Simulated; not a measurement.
# C2H7BFOSb: rotation by 120° about the C3–B4 bond, part 2 of 4

How high is the barrier for the rotation by 120° about the C3–B4 bond? Relax the two ends, then run a nudged elastic band between them. SMILES of the start: FCCB[O][SbH2].

RKS PBE0/def2-SVP. The steps go on from the part before.

## Step 6: Nudged elastic band

crystal.atoms is end A as relaxed above, and neb.final_atoms is end B, turned to lie on A. With 7 inner images the band has 9 in all. The start path is listed, through a guess of the saddle.

Contents of input.yaml:

```yaml
crystal:
  periodic: [false, false, false]
  atoms:
    - { symbol: F, position_ang: [-0.550162, -1.871854, -1.365577] }
    - { symbol: C, position_ang: [0.657165, -1.623393, -0.746755] }
    - { symbol: C, position_ang: [0.418447, -1.216774, 0.688265] }
    - { symbol: B, position_ang: [-0.384398, 0.134165, 0.869622] }
    - { symbol: O, position_ang: [-0.341369, 1.054272, -0.110929] }
    - { symbol: Sb, position_ang: [-1.332733, 2.821837, 0.015647] }
    - { symbol: H, position_ang: [1.166687, -0.817958, -1.301883] }
    - { symbol: H, position_ang: [1.266306, -2.541298, -0.821015] }
    - { symbol: H, position_ang: [1.39266, -1.068145, 1.194707] }
    - { symbol: H, position_ang: [-0.071831, -2.035957, 1.241286] }
    - { symbol: H, position_ang: [-0.993048, 0.361341, 1.908013] }
    - { symbol: H, position_ang: [0.113544, 3.748966, 0.134284] }
    - { symbol: H, position_ang: [-1.320869, 3.019998, -1.690866] }
basis:
  gaussian: { orbitals: def2-SVP }
hamiltonian:
  xc: pbe0
neb:
  order_check: false
  images: 7
  f_tol: 0.05
  max_iterations: 29
  final_atoms:
    - { symbol: F, position_ang: [-0.24807344, -2.03517758, -1.50089444] }
    - { symbol: C, position_ang: [0.65967633, -2.09814566, -0.46224383] }
    - { symbol: C, position_ang: [0.32511511, -1.04804386, 0.57144015] }
    - { symbol: B, position_ang: [0.25469959, 0.40300991, -0.05061914] }
    - { symbol: O, position_ang: [-0.71581034, 1.24898625, 0.33625842] }
    - { symbol: Sb, position_ang: [-0.86622865, 3.13183372, -0.41135884] }
    - { symbol: H, position_ang: [1.66723275, -1.93125226, -0.88277564] }
    - { symbol: H, position_ang: [0.6256391, -3.12074438, -0.04783342] }
    - { symbol: H, position_ang: [1.12470603, -1.04053755, 1.33694908] }
    - { symbol: H, position_ang: [-0.61299993, -1.29418157, 1.09482727] }
    - { symbol: H, position_ang: [1.10224379, 0.75491827, -0.86280188] }
    - { symbol: H, position_ang: [-2.57705196, 3.13366873, -0.24729117] }
    - { symbol: H, position_ang: [-0.71874938, 3.86086599, 1.14114244] }
  initial_path:
    images:
      - { positions_ang: [[-0.550162, -1.871854, -1.365577], [0.657165, -1.623393, -0.746755], [0.418447, -1.216774, 0.688265], [-0.384398, 0.134165, 0.869622], [-0.341369, 1.054272, -0.110929], [-1.332733, 2.821837, 0.015647], [1.166687, -0.817958, -1.301883], [1.266306, -2.541298, -0.821015], [1.39266, -1.068145, 1.194707], [-0.071831, -2.035957, 1.241286], [-0.993048, 0.361341, 1.908013], [0.113544, 3.748966, 0.134284], [-1.320869, 3.019998, -1.690866]] }
      - { positions_ang: [[-0.47602402, -2.1293707, -0.98939537], [0.65462643, -1.71534897, -0.65253141], [0.43093125, -1.07038557, 0.5885517], [-0.4959678, 0.1142337, 0.63891691], [-0.48326596, 1.11858323, -0.28868921], [-1.26026921, 2.80278152, 0.17169808], [1.01920065, -1.0863776, -1.34475774], [1.37365209, -2.50321175, -0.65676321], [1.37452386, -0.78004899, 0.89023305], [0.09475122, -1.70916207, 1.28581126], [-1.22726502, 0.14206426, 1.47560432], [0.26501681, 3.50438745, 0.31140703], [-1.24951131, 3.27705546, -1.41528642]] }
      - { positions_ang: [[-0.40188604, -2.3868874, -0.61321375], [0.65208786, -1.80730494, -0.55830782], [0.44341551, -0.92399713, 0.4888384], [-0.60753759, 0.09430241, 0.40821183], [-0.62516292, 1.18289447, -0.46644941], [-1.18780543, 2.78372604, 0.32774916], [0.8717143, -1.3547972, -1.38763248], [1.48099819, -2.46512549, -0.49251141], [1.35638771, -0.49195298, 0.5857591], [0.26133344, -1.38236713, 1.33033652], [-1.46148204, -0.07721247, 1.04319564], [0.41648962, 3.2598089, 0.48853007], [-1.17815362, 3.53411292, -1.13970684]] }
      - { positions_ang: [[-0.32774806, -2.6444041, -0.23703212], [0.64954929, -1.89926091, -0.46408423], [0.45589976, -0.7776087, 0.3891251], [-0.71910739, 0.07437111, 0.17750674], [-0.76705988, 1.2472057, -0.64420962], [-1.11534164, 2.76467056, 0.48380024], [0.72422795, -1.62321679, -1.43050722], [1.58834428, -2.42703924, -0.32825962], [1.33825157, -0.20385697, 0.28128515], [0.42791567, -1.0555722, 1.37486178], [-1.69569905, -0.29648921, 0.61078695], [0.56796244, 3.01523035, 0.6656531], [-1.10679592, 3.79117038, -0.86412726]] }
      - { positions_ang: [[-0.25361008, -2.9019208, 0.1391495], [0.64701072, -1.99121688, -0.36986064], [0.46838401, -0.63122026, 0.2894118], [-0.83067718, 0.05443982, -0.05319834], [-0.90895684, 1.31151693, -0.82196982], [-1.04287786, 2.74561508, 0.63985131], [0.5767416, -1.89163639, -1.47338196], [1.69569038, -2.38895298, -0.16400782], [1.32011542, 0.08423904, -0.0231888], [0.59449789, -0.72877726, 1.41938704], [-1.92991607, -0.51576594, 0.17837827], [0.71943525, 2.7706518, 0.84277613], [-1.03543823, 4.04822784, -0.58854768]] }
      - { positions_ang: [[-0.25222592, -2.685235, -0.27086148], [0.65017712, -2.01794908, -0.39295644], [0.43256679, -0.73542616, 0.35991889], [-0.55933299, 0.14158234, -0.05255354], [-0.86067022, 1.29588426, -0.53241276], [-0.99871555, 2.84216974, 0.37704878], [0.84936438, -1.90154036, -1.32573038], [1.42817756, -2.57190083, -0.13496422], [1.27126307, -0.19695511, 0.31684567], [0.29262343, -0.87012834, 1.3382471], [-1.17187611, -0.19809489, -0.08191676], [-0.10468656, 2.86140603, 0.57025931], [-0.95626602, 4.00138738, -0.15612515]] }
      - { positions_ang: [[-0.25084176, -2.46854919, -0.68087247], [0.65334353, -2.04468127, -0.41605223], [0.39674956, -0.83963206, 0.43042598], [-0.2879888, 0.22872487, -0.05190874], [-0.81238359, 1.28025159, -0.2428557], [-0.95455325, 2.9387244, 0.11424624], [1.12198717, -1.91144433, -1.1780788], [1.16066474, -2.75484868, -0.10592062], [1.22241073, -0.47814925, 0.65688014], [-0.00925102, -1.01147942, 1.25710716], [-0.41383614, 0.11957616, -0.3422118], [-0.92880836, 2.95216027, 0.29774248], [-0.87709381, 3.95454691, 0.27629738]] }
      - { positions_ang: [[-0.2494576, -2.25186339, -1.09088345], [0.65650993, -2.07141347, -0.43914803], [0.36093234, -0.94383796, 0.50093306], [-0.01664461, 0.31586739, -0.05126394], [-0.76409697, 1.26461892, 0.04670136], [-0.91039095, 3.03527906, -0.1485563], [1.39460996, -1.9213483, -1.03042722], [0.89315192, -2.93779653, -0.07687702], [1.17355838, -0.7593434, 0.99691461], [-0.31112548, -1.15283049, 1.17596721], [0.34420382, 0.43724722, -0.60250684], [-1.75293016, 3.0429145, 0.02522566], [-0.7979216, 3.90770645, 0.70871991]] }
      - { positions_ang: [[-0.24807344, -2.03517758, -1.50089444], [0.65967633, -2.09814566, -0.46224383], [0.32511511, -1.04804386, 0.57144015], [0.25469959, 0.40300991, -0.05061914], [-0.71581034, 1.24898625, 0.33625842], [-0.86622865, 3.13183372, -0.41135884], [1.66723275, -1.93125226, -0.88277564], [0.6256391, -3.12074438, -0.04783342], [1.12470603, -1.04053755, 1.33694908], [-0.61299993, -1.29418157, 1.09482727], [1.10224379, 0.75491827, -0.86280188], [-2.57705196, 3.13366873, -0.24729117], [-0.71874938, 3.86086599, 1.14114244]] }
```

The run is started by

```sh
> dft run input.yaml --threads 2 --pin off --max-ram 3072MiB --backend cpu --events-out ev --progress --plain --runs-dir out
```

What it wrote:

```text
Warning: RAYON_NUM_THREADS=2 ignored (pool sized by the plan → 2); use --threads N
Engine: dft, aarch64-unknown-linux-gnu
Functional definition: PBE0
  parameter a = 0.25
  parameter kappa = 0.804
  parameter beta = 0.06672455060314922
  exchange = (1 - a)*pbe_x(kappa = kappa, mu = beta*pi^2/3) + a*exact_x
  correlation = pbe_c(beta = beta)
1523 factors; integrals over basis functions are off by at most 3.6e-4 eV
mean field evaluation 1: about -14145.5314 eV, gradient 5.7e1 eV
mean field evaluation 2: about -14127.0374 eV, gradient 1.1e2 eV
mean field evaluation 4: about -14152.5548 eV, gradient 5.5e0 eV
mean field evaluation 8: about -14152.6822 eV, gradient 1.0e-1 eV
mean field evaluation 16: about -14152.6822 eV, gradient 1.5e-5 eV
mean field -14152.68219385 eV, -520.1014775913 hartree, gradient 1.5e-5 eV, S^2 0.000000; 0 other end points of the search recorded, 0 dependent functions left out
[... 4 lines left out ...]
mean field -14152.69655177 eV, -520.1020052352 hartree, gradient 1.6e-5 eV, S^2 0.000000; 0 other end points of the search recorded, 0 dependent functions left out
[... 2 lines left out ...]
NEB end point (image 0): max|allowed force component| = 9.010e-3 eV/Å (the criterion of neb.relax_end_points is 1.000e-2)
NEB end point (image 8): max|allowed force component| = 1.257e-2 eV/Å (the criterion of neb.relax_end_points is 1.000e-2)
[... 1 line left out ...]
mean field -14150.76173605 eV, -520.0309020689 hartree, gradient 1.7e-5 eV, S^2 0.000000; 0 other end points of the search recorded, 0 dependent functions left out
[... 4 lines left out ...]
mean field -14148.85647821 eV, -519.9608851348 hartree, gradient 1.9e-5 eV, S^2 0.000000; 0 other end points of the search recorded, 0 dependent functions left out
[... 3 lines left out ...]
mean field -14150.43548252 eV, -520.0189124728 hartree, gradient 1.9e-5 eV, S^2 0.000000; 0 other end points of the search recorded, 0 dependent functions left out
[... 4 lines left out ...]
mean field -14151.54250365 eV, -520.0595947490 hartree, gradient 4.2e-5 eV, S^2 0.000000; 0 other end points of the search recorded, 0 dependent functions left out
[... 3 lines left out ...]
mean field -14116.43663345 eV, -518.7694778148 hartree, gradient 3.6e-5 eV, S^2 0.000000; 0 other end points of the search recorded, 0 dependent functions left out
[... 4 lines left out ...]
mean field -12926.84990865 eV, -475.0529720095 hartree, gradient 5.2e-5 eV, S^2 0.000000; 0 other end points of the search recorded, 0 dependent functions left out
[... 3 lines left out ...]
mean field -14107.91180743 eV, -518.4561962369 hartree, gradient 2.0e-5 eV, S^2 0.000000; 0 other end points of the search recorded, 0 dependent functions left out
[... from here on, the SCF cycles and remarks between the steps are left out, and one step in 5 is shown ...]
NEB iter   1: max|band force component| = 9.639e3 eV/Å  barrier→ = 1225.8323 eV  barrier← = 1225.8466 eV  Δτ_max = 0.1989 Å  (249 SCF iters)
NEB iter   2: max|band force component| = 1.722e3 eV/Å  barrier→ = 311.4268 eV  barrier← = 311.4412 eV  Δτ_max = 0.1986 Å  (237 SCF iters)
NEB iter   5: max|band force component| = 2.752e2 eV/Å  barrier→ = 93.8666 eV  barrier← = 93.8810 eV  Δτ_max = 0.2000 Å  (238 SCF iters)
NEB iter  10: max|band force component| = 1.085e2 eV/Å  barrier→ = 51.0113 eV  barrier← = 51.0256 eV  Δτ_max = 0.1008 Å  (227 SCF iters)
NEB iter  15: max|band force component| = 6.090e0 eV/Å  barrier→ = 2.8715 eV  barrier← = 2.8859 eV  Δτ_max = 0.2000 Å  (217 SCF iters)
NEB iter  20: max|band force component| = 1.001e0 eV/Å  barrier→ = 2.1333 eV  barrier← = 2.1476 eV  Δτ_max = 0.2000 Å  (214 SCF iters)
NEB iter  25: max|band force component| = 9.496e-1 eV/Å  barrier→ = 1.2475 eV  barrier← = 1.2618 eV  Δτ_max = 0.2000 Å  (215 SCF iters)
NEB iter  29: max|band force component| = 1.177e0 eV/Å  barrier→ = 0.5843 eV  barrier← = 0.5987 eV  Δτ_max = 0.2000 Å  (203 SCF iters)
[...]
this run last wrote the band of iteration 29 to <dir>
Error: NEB band did not converge after 29 iterations: max|band force component| = 1.18e0 eV/Å (threshold 5.0e-2); raise `neb.max_iterations` in a new run, which can start from the last band evaluated (`neb.initial_path`, with `crystal.atoms` and `neb.final_atoms` set to its first and last images), add images, or start from endpoints closer to local minima. Where this run's directory can be resumed (`checkpoint.write`), a resume goes on for up to `neb.max_iterations` more; to start a new run from the last band, take its images' positions from the `neb_iteration` event of iteration 29 (`data.images[].positions_ang`), in the event stream of the run that computed that iteration (not this run's, if it was resumed behind it). With `checkpoint.write`, `steps/00-neb/state/checkpoint.json` in the run directory holds the last saved band, under `neb.evaluated.images[].positions_ang` (a band under a hybrid functional on support functions is neither saved nor resumed: `neb.initial_path` says where its path is): check the last entry of `neb.iterations` there, which is earlier than 29 if that iteration was not saved or its write failed. If the band's step has no `state` directory and holds `state.next`, a write was cut short, and the file is under `state.next` instead (behind a loss of power it can be under `state.prev`)
this run wrote the band of iteration 29 to <dir> as well, whether or not its events were kept: a new run's `neb.initial_path` can list its `images[].positions_ang`
a run's events are kept only if it was started with --events-out <file>, and are in that file
```

Wall time 27 min (2 threads of Arm Neoverse N1, shared host); peak memory 0.4 GiB.

## Step 7: Images and barrier

The run ended unconverged after 29 band iterations. The table shows its last band, which is no minimum-energy path. The 7 inner images lie between the fixed ends 0 and 8. Energy is taken from image 0, and the path length is the program's own coordinate along the band.

```tsv
image	path (Å)	energy (eV)	dihedral C2–C3–B4–O5 (°)	band force (eV/Å)
0	0.000	0.0000	-26	-
1	2.067	0.0416	-84	0.027
2	4.135	0.0445	-149	0.045
3	6.202	0.2060	155	1.177
4	8.542	0.5843	-170	0.752
5	10.874	0.3863	-174	0.507
6	13.123	0.2299	-172	0.134
7	15.361	0.0658	-176	0.084
8	17.600	-0.0144	139	-
```

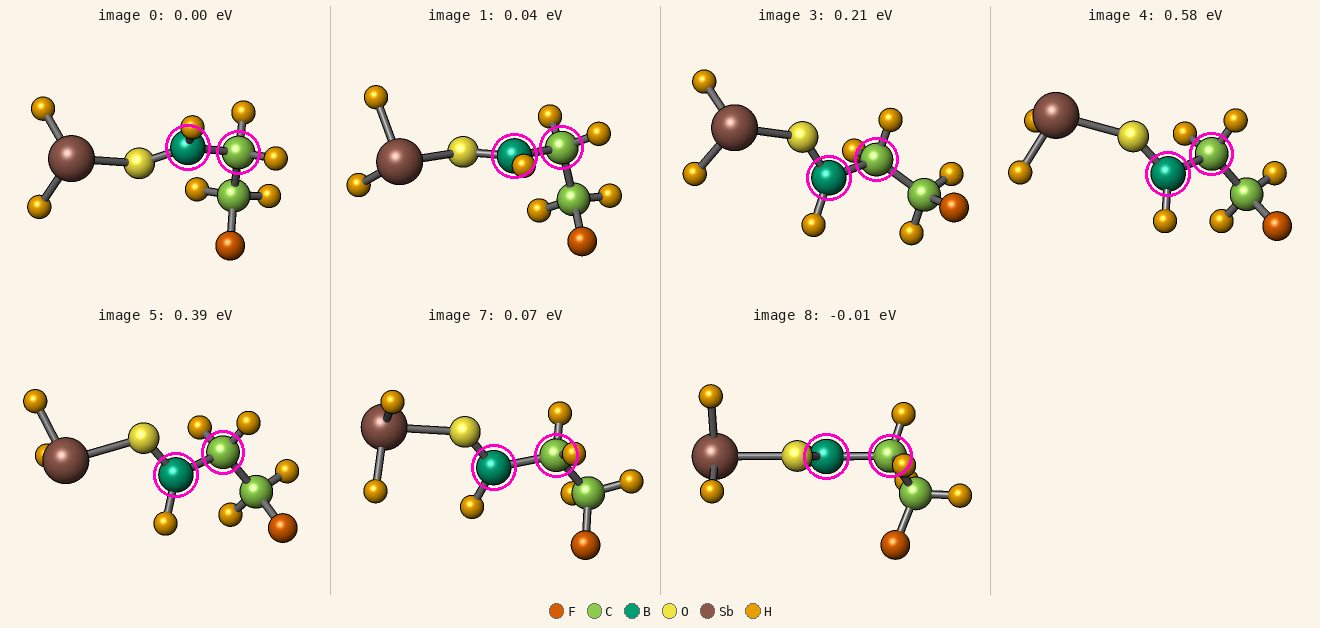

The images of the last band, seen from a chosen angle. Ringed: C3, B4. Sticks join atoms closer than a bonding distance in each image.

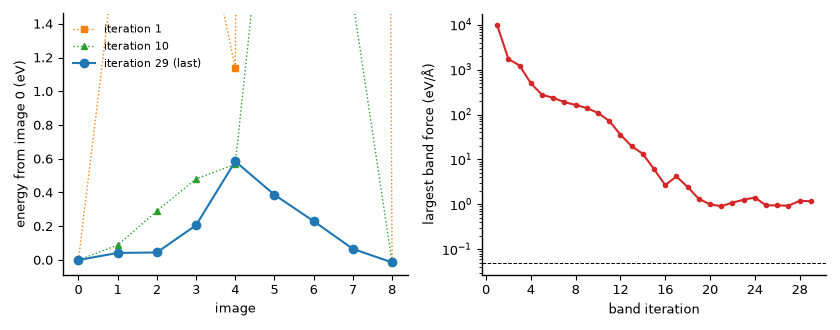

Left: energy of each image for early iterations and the last one (lines only join the points; early values far above the last band run off the scale). Right: the largest band force by iteration, with the threshold dashed.

The top of the band by iteration:

```tsv
iteration	highest image above image 0 (eV)	largest band force (eV/Å)
1	1225.8323	9639.323
4	132.7731	497.631
7	81.3111	188.972
10	51.0113	108.541
13	7.8387	19.672
16	2.5520	2.677
19	2.2925	1.328
22	1.8147	1.094
25	1.2475	0.950
28	0.8964	1.201
29	0.5843	1.177
```

Positions of all images (Å):

```xyz
13
image=0 dE=0.0000
F    -0.550   -1.872   -1.366
C     0.657   -1.623   -0.747
C     0.418   -1.217    0.688
B    -0.384    0.134    0.870
O    -0.341    1.054   -0.111
Sb   -1.333    2.822    0.016
H     1.167   -0.818   -1.302
H     1.266   -2.541   -0.821
H     1.393   -1.068    1.195
H    -0.072   -2.036    1.241
H    -0.993    0.361    1.908
H     0.114    3.749    0.134
H    -1.321    3.020   -1.691
13
image=1 dE=0.0416
F    -0.764   -2.285   -0.870
C     0.538   -1.866   -0.671
C     0.640   -1.052    0.603
B    -0.423    0.126    0.621
O    -0.115    1.277   -0.006
Sb   -1.409    2.844   -0.038
H     0.837   -1.264   -1.546
H     1.178   -2.766   -0.639
H     1.658   -0.629    0.659
H     0.498   -1.713    1.473
H    -1.500    0.002    1.184
H    -0.317    3.887    0.789
H    -0.799    3.405   -1.545
13
image=2 dE=0.0445
F    -0.667   -2.764   -0.184
C     0.508   -2.137   -0.530
C     0.722   -0.903    0.323
B    -0.408    0.197    0.229
O    -0.064    1.490    0.397
Sb   -1.453    2.972    0.315
H     0.456   -1.881   -1.604
H     1.329   -2.865   -0.400
H     1.706   -0.455    0.103
H     0.765   -1.222    1.382
H    -1.573   -0.109    0.025
H    -0.425    4.064    1.150
H    -0.877    3.578   -1.191
13
image=3 dE=0.2060
F    -0.502   -2.910    0.339
C     0.531   -2.282   -0.325
C     0.653   -0.837    0.098
B    -0.486    0.251   -0.114
O    -0.455    1.288    0.749
Sb   -1.346    3.093    0.931
H     0.337   -2.383   -1.407
H     1.457   -2.842   -0.099
H     1.495   -0.388   -0.462
H     0.958   -0.778    1.156
H    -1.236    0.218   -1.087
H     0.031    4.033    0.972
H    -1.416    3.502   -0.737
13
image=4 dE=0.5843
F    -0.469   -2.963   -0.281
C     0.608   -2.119   -0.440
C     0.509   -0.868    0.414
B    -0.723    0.126    0.256
O    -0.645    1.313    0.902
Sb   -0.731    3.312    0.766
H     0.685   -1.861   -1.512
H     1.521   -2.691   -0.190
H     1.341   -0.191    0.135
H     0.683   -1.076    1.485
H    -1.678   -0.145   -0.452
H     0.466    3.483   -0.415
H    -1.546    3.645   -0.651
13
image=5 dE=0.3863
F    -0.474   -2.885   -0.379
C     0.655   -2.094   -0.405
C     0.503   -0.878    0.479
B    -0.664    0.155    0.163
O    -0.693    1.295    0.892
Sb   -1.492    2.958    0.010
H     0.841   -1.794   -1.452
H     1.513   -2.723   -0.104
H     1.398   -0.243    0.320
H     0.530   -1.139    1.552
H    -1.397   -0.009   -0.816
H    -0.112    3.186   -0.998
H    -0.587    4.136    0.754
13
image=6 dE=0.2299
F    -0.261   -2.766   -0.981
C     0.768   -2.245   -0.229
C     0.381   -0.916    0.373
B    -0.242    0.281   -0.458
O    -0.356    1.427    0.247
Sb   -1.592    3.013    0.287
H     1.661   -2.186   -0.876
H     0.994   -2.971    0.574
H     1.217   -0.522    0.978
H    -0.429   -1.081    1.113
H    -0.668    0.192   -1.597
H    -0.838    3.997   -0.914
H    -0.614    3.742    1.497
13
image=7 dE=0.0658
F    -0.479   -2.454   -1.138
C     0.664   -2.157   -0.431
C     0.435   -0.970    0.474
B    -0.004    0.387   -0.215
O    -0.131    1.459    0.591
Sb   -0.444    3.396    0.115
H     1.471   -1.953   -1.158
H     0.949   -3.055    0.146
H     1.349   -0.765    1.060
H    -0.335   -1.217    1.228
H    -0.198    0.485   -1.416
H    -1.897    3.158   -0.784
H    -1.359    3.651    1.545
13
image=8 dE=-0.0144
F    -0.248   -2.035   -1.501
C     0.660   -2.098   -0.462
C     0.325   -1.048    0.571
B     0.255    0.403   -0.051
O    -0.716    1.249    0.336
Sb   -0.866    3.132   -0.411
H     1.667   -1.931   -0.883
H     0.626   -3.121   -0.048
H     1.125   -1.041    1.337
H    -0.613   -1.294    1.095
H     1.102    0.755   -0.863
H    -2.577    3.134   -0.247
H    -0.719    3.861    1.141
```

(Continued in part 3 of 4.)
